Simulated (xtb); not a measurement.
# C3H8B− (SMILES [BH3-]C1CC1) at GFN0-xTB

What is the energy change on altering one bond length of C3H8B− at GFN0-xTB? 

The calculation is run with xtb 6.7.1.

**1. The system as given**

C3H8B−: 12 atoms, total charge -1, spin state singlet. SMILES: `[BH3-]C1CC1`. Geometry: relaxed at GFN2-xTB.

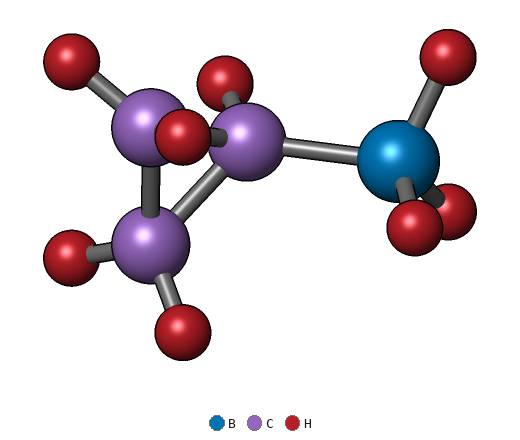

Viewed from a chosen angle; boron blue, carbon purple, hydrogen red.

**2. Energy and forces at GFN0-xTB**

Input file detailed.inp:

```
$chrg -1
$spin 0
$end
```

Input file in.coord:

```
$coord angs
    -0.8944600     1.1005300    -0.6920300  B
    -0.3974400    -0.0647900     0.3399400  C
     1.0272500    -0.1896300     0.7952800  C
     0.4319700    -1.2361000    -0.0989500  C
    -1.9287900     0.7391300    -1.2442200  H
    -1.1220000     2.1301800    -0.0641900  H
    -0.0394900     1.3229800    -1.5382700  H
    -1.1185700    -0.3217000     1.1210300  H
     1.7601300     0.4814200     0.3662300  H
     1.2575000    -0.4686200     1.8225700  H
     0.7654400    -1.2674400    -1.1280900  H
     0.2584600    -2.2259600     0.3207000  H
$end
```

The run is started by

```bash
$ xtb -I detailed.inp --grad --gfn0 -- in.coord | tee xtb.out
```

What it wrote, cut to the lines that bear on the results:

```text
* xtb version 6.7.1
[...]
[WARNING] Please study the warnings concerning your input carefully
-1- prog_main_parseArguments: The use of '--gfn0' is discouraged, please use '--gfn 0' next time
########################################################################
[...]
          :  # basis functions                  32          :
[...]
          :  # electrons                        24          :
[...]
 Zeroth order Hamiltonian       ...        0 min,  0.000 sec (  9.903%)
[...]
         ::                     SUMMARY                     ::
         :::::::::::::::::::::::::::::::::::::::::::::::::::::
         :: total energy             -13.531052811889 Eh    ::
         :: gradient norm              0.016579730400 Eh/a0 ::
         :: HOMO-LUMO gap              8.005370960873 eV    ::
         ::.................................................::
         :: H0 energy                -12.583374628553 Eh    ::
         :: repulsion energy           0.181391395243 Eh    ::
         :: electrostat energy        -1.113019383165 Eh    ::
         :: -> Gsolv                   0.000000000000 Eh    ::
         ::    -> Gsasa                0.000000000000 Eh    ::
         ::    -> Gshift               0.000000000000 Eh    ::
         :: dispersion energy         -0.003150660482 Eh    ::
         :: short-range corr.         -0.012899534932 Eh    ::
         :: add. restraining           0.000000000000 Eh    ::
         :: total charge              -1.000000000000 e     ::
         :::::::::::::::::::::::::::::::::::::::::::::::::::::
[...]
        12        2.0000           -0.4397272             -11.9656 (HOMO)
        13                         -0.1455353              -3.9602 (LUMO)
[...]
     #   Z          covCN         q      C6AA      α(0)
     1   5 B        3.623    -0.243    42.360    10.468
     2   6 C        3.767     0.007    22.935     6.908
     3   6 C        3.804    -0.204    27.435     7.548
     4   6 C        3.804    -0.204    27.437     7.548
     5   1 H        0.910    -0.058     4.309     3.247
     6   1 H        0.910    -0.058     4.306     3.246
     7   1 H        0.913    -0.035     3.748     3.028
     8   1 H        0.924    -0.063     4.424     3.289
     9   1 H        0.925    -0.024     3.518     2.933
    10   1 H        0.925    -0.046     4.006     3.130
    11   1 H        0.925    -0.024     3.518     2.933
    12   1 H        0.925    -0.046     4.005     3.130
[...]
     #   Z sym  total        # sym  WBO       # sym  WBO       # sym  WBO
 ---------------------------------------------------------------------------
     1   5 B    3.430 --     2 C    0.866     7 H    0.847     5 H    0.845
                             6 H    0.845
     2   6 C    3.808 --     8 H    0.985     4 C    0.983     3 C    0.983
                             1 B    0.866
     3   6 C    3.946 --     4 C    0.992     2 C    0.983    10 H    0.981
                             9 H    0.980
     4   6 C    3.946 --     3 C    0.992     2 C    0.983    12 H    0.981
                            11 H    0.980
     5   1 H    0.849 --     1 B    0.845
     6   1 H    0.849 --     1 B    0.845
     7   1 H    0.845 --     1 B    0.847
     8   1 H    0.993 --     2 C    0.985
     9   1 H    0.987 --     3 C    0.980
[...]
          | TOTAL ENERGY              -13.531052811889 Eh   |
          | GRADIENT NORM               0.016579730400 Eh/α |
          | HOMO-LUMO GAP               8.005370960873 eV   |
           -------------------------------------------------
[...]
```

Standard error:

```text
normal termination of xtb
```

Wall time 0.038 s (1 thread of Intel Xeon Platinum 8259CL at 2.50GHz (Skylake/Cascade Lake), shared host).

**3. The distorted shape at the same level**

Input file struc.xyz:

```xyz
12

B     -1.078658     1.323719    -1.513852
C     -0.581638     0.158399    -0.481882
C      0.843052     0.033559    -0.026542
C      0.247772    -1.012911    -0.920772
H     -2.112988     0.962319    -2.066042
H     -1.306198     2.353369    -0.886012
H     -0.223688     1.546169    -2.360092
H     -1.302768    -0.098511     0.299208
H      1.575932     0.704609    -0.455592
H      1.257500    -0.468620     1.822570
H      0.581242    -1.044251    -1.949912
H      0.074262    -2.002771    -0.501122
```

The run is started by

```bash
$ xtb struc.xyz --grad --chrg -1 --gfn0 | tee struc.out
```

What it wrote, cut to the lines that bear on the results:

```text
* xtb version 6.7.1
[...]
[WARNING] Please study the warnings concerning your input carefully
-1- prog_main_parseArguments: The use of '--gfn0' is discouraged, please use '--gfn 0' next time
########################################################################
[...]
          :  # basis functions                  32          :
[...]
          :  # electrons                        24          :
[...]
 Zeroth order Hamiltonian       ...        0 min,  0.000 sec ( 10.039%)
[...]
         ::                     SUMMARY                     ::
         :::::::::::::::::::::::::::::::::::::::::::::::::::::
         :: total energy             -13.432405988393 Eh    ::
         :: gradient norm              0.066611434337 Eh/a0 ::
         :: HOMO-LUMO gap              2.736994425465 eV    ::
         ::.................................................::
         :: H0 energy                -12.453100060267 Eh    ::
         :: repulsion energy           0.162303434990 Eh    ::
         :: electrostat energy        -1.125238664590 Eh    ::
         :: -> Gsolv                   0.000000000000 Eh    ::
         ::    -> Gsasa                0.000000000000 Eh    ::
         ::    -> Gshift               0.000000000000 Eh    ::
         :: dispersion energy         -0.003471163858 Eh    ::
         :: short-range corr.         -0.012899534668 Eh    ::
         :: add. restraining           0.000000000000 Eh    ::
         :: total charge              -1.000000000000 e     ::
         :::::::::::::::::::::::::::::::::::::::::::::::::::::
[...]
        12        2.0000           -0.4385406             -11.9333 (HOMO)
        13                         -0.3379579              -9.1963 (LUMO)
[...]
          | TOTAL ENERGY              -13.432405988393 Eh   |
          | GRADIENT NORM               0.066611434337 Eh/α |
          | HOMO-LUMO GAP               2.736994425465 eV   |
           -------------------------------------------------
[...]
```

Standard error:

```text
normal termination of xtb
```

It took 0.034 s on 1 thread of Intel Xeon Platinum 8259CL at 2.50GHz (Skylake/Cascade Lake), shared host.

**4. What came out**

Level: GFN0-xTB.

| quantity | value |
| --- | --- |
| first shape: total energy | -13.53105 Eh |
| first shape: HOMO energy | -11.97 eV |
| first shape: LUMO energy | -3.96 eV |
| first shape: HOMO–LUMO gap | 8.01 eV |
| first shape: dispersion energy | -8.27 kJ/mol |
| first shape: largest force on an atom | 0.456 eV/Å |
| first shape: mean polarisability (D4 model) | 57.4 bohr³ |
| distorted shape: total energy | -13.43241 Eh |
| distorted shape: HOMO energy | -11.93 eV |
| distorted shape: LUMO energy | -9.20 eV |
| distorted shape: HOMO–LUMO gap | 2.74 eV |
| distorted shape: dispersion energy | -9.11 kJ/mol |
| distorted shape: largest force on an atom | 2.613 eV/Å |
| distorted shape: mean polarisability (D4 model) | 63.6 bohr³ |
| energy change with the C3–H10 bond stretched from 1.089 to 1.960 Å | 2.684 eV |

With the C3–H10 bond stretched from 1.089 to 1.960 Å the energy rises by 2.68 eV (62 kcal/mol). The first shape isn't relaxed at this level, so the change isn't measured from a minimum. The largest force (first shape) is 0.46 eV/Å: the shape isn't a stationary point for this species at this level.
